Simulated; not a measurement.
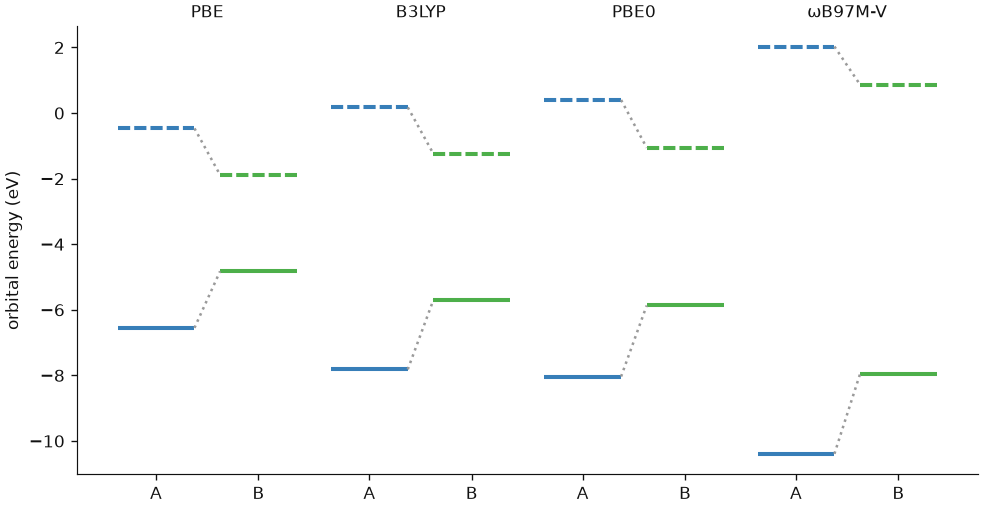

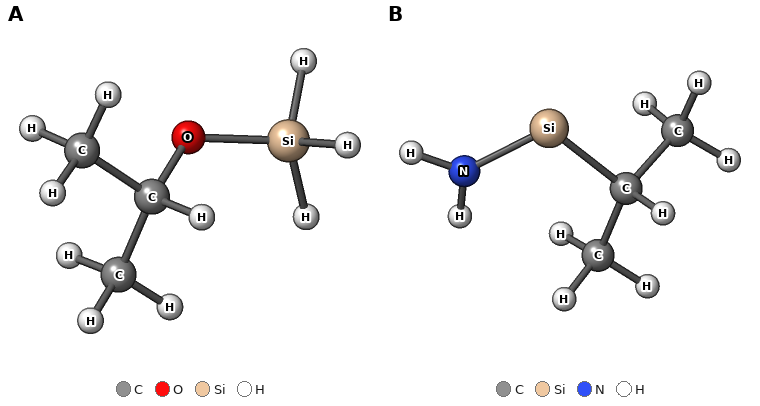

One change: A, C₃H₁₀OSi (SMILES CC(C)O[SiH3]), becomes B, C₃H₉NSi (SMILES CC(C)[Si]N). SiH₃O (bound through O) on C is replaced by SiNH₂ (bound through Si). HOMO (solid) and LUMO (dashed) computed in def2-TZVPP at PBE0-D4/def2-TZVP geometries, both minima by their frequencies, gas phase. Empty levels above zero depend strongly on the basis.

> What does the change do to HOMO and LUMO?

PBE: the HOMO rises by 1.73 eV, the LUMO falls by 1.42 eV, and the separation goes from 6.08 to 2.94 eV. B3LYP: the HOMO rises by 2.12 eV, the LUMO falls by 1.42 eV, and the separation goes from 7.99 to 4.46 eV. PBE0: the HOMO rises by 2.17 eV, the LUMO falls by 1.46 eV, and the separation goes from 8.43 to 4.81 eV. ωB97M-V: the HOMO rises by 2.43 eV, the LUMO falls by 1.16 eV, and the separation goes from 12.42 to 8.83 eV.

> Do the functionals agree on the effect?

They agree on the direction for both levels; the HOMO shift lies between 1.73 and 2.43 eV and the LUMO shift between −1.46 and −1.16 eV, while the separations themselves differ by up to 6.3 eV between functionals.

Known limits of this run: one conformer of each flexible molecule.
